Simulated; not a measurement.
# Cl2H2O2Sn: what the fields show

```xyz
7

Sn   -0.6000   -0.3438   -0.4845
O     0.8536    0.8322    0.6147
O     1.0457   -0.5528   -1.3379
H     1.3813    0.3081   -0.2014
Cl   -2.3351    1.0074   -1.1219
Cl   -1.5034   -1.8058    1.0451
H     1.1579    0.5548    1.4859
```

A transition-state structure; geometry: PBE0-D4/def2-TZVP; core potentials replace the inner electrons of Sn.

Method: RKS PBE0-D4/def2-TZVPP.

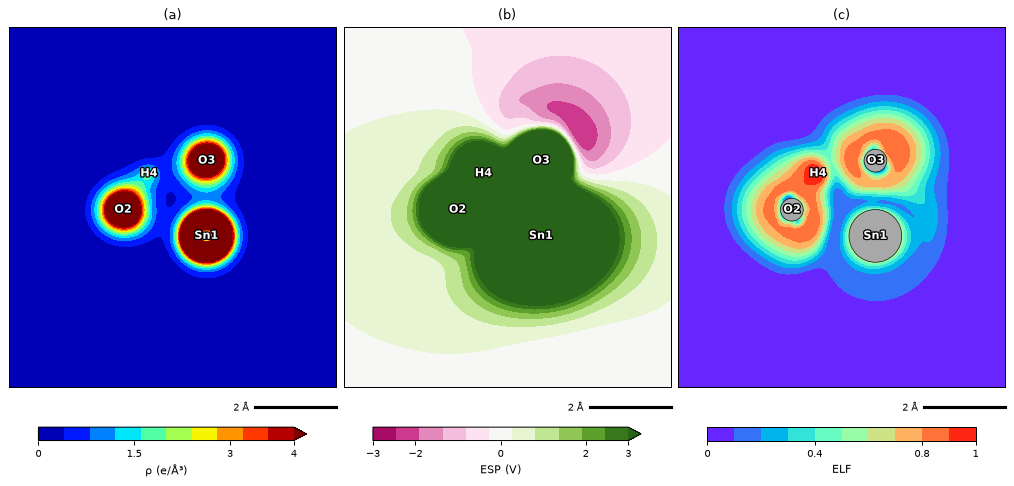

Figure 1. (a) electron density; (b) electrostatic potential; (c) electron localisation function on the plane of atoms Sn1, O2 and H4. Grey discs cover the atomic cores in the ELF map.

### What do the fields say about this system?

The section cuts through Sn, O and H sites. Sn–O (1.87 Å): ρ is about 1.1 e/Å³ halfway; the ELF peaks at about 0.75 in the valence shell of O, 0.6 Å from its nucleus, and drops to about 0.20 between the two atoms. The ELF also peaks beside O3, away from the bonds: lone-pair regions. In this plane, outside the dense part of the molecule, the potential is most negative (−2.4 V) near O3.

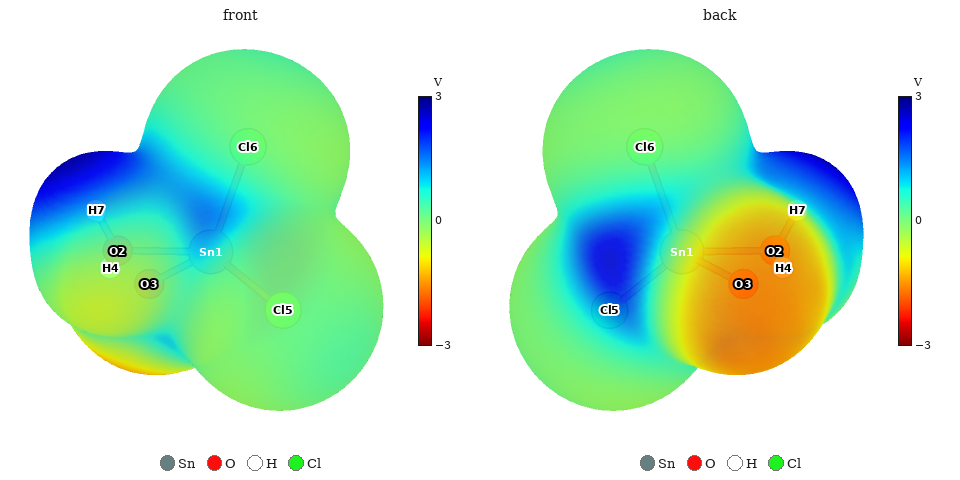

Figure 2. The electrostatic potential painted on the density surface at 0.001 e/bohr³, seen from the front and from behind; red is negative and blue positive.

### Which sites attract a positive test charge, and which a negative one?

A positive charge is drawn to the negative regions and a negative charge to the positive ones. The most negative region (about −1.7 V) lies over O3, the most positive (about +2.7 V) over H7. O3 is a likely acceptor of a hydrogen bond.

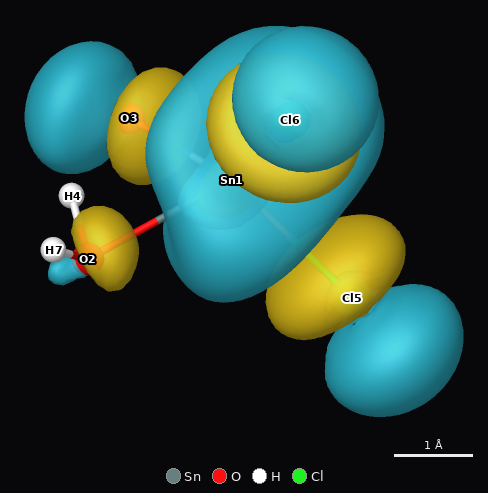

Figure 3. The LUMO at ±0.08 Å⁻³ᐟ² (yellow and cyan are the two phases), seen from one side.

### Describe this orbital and give its energy.

It lies mainly on Sn1 (about 40 %), Cl5 (about 20 %), Cl6 (about 20 %) and O3 (about 15 %). Its energy is −2.93 eV.

Run time: the PBE0-D4/def2-TZVPP run behind this (7 atoms in its input) took 1.4 s on 8 threads of Intel Xeon Platinum 8488C. Command: `dft run in.yaml --threads 8 --pin off --events-out ev --progress --plain --max-ram 19148MiB`. The host was shared, and the program was a development build.
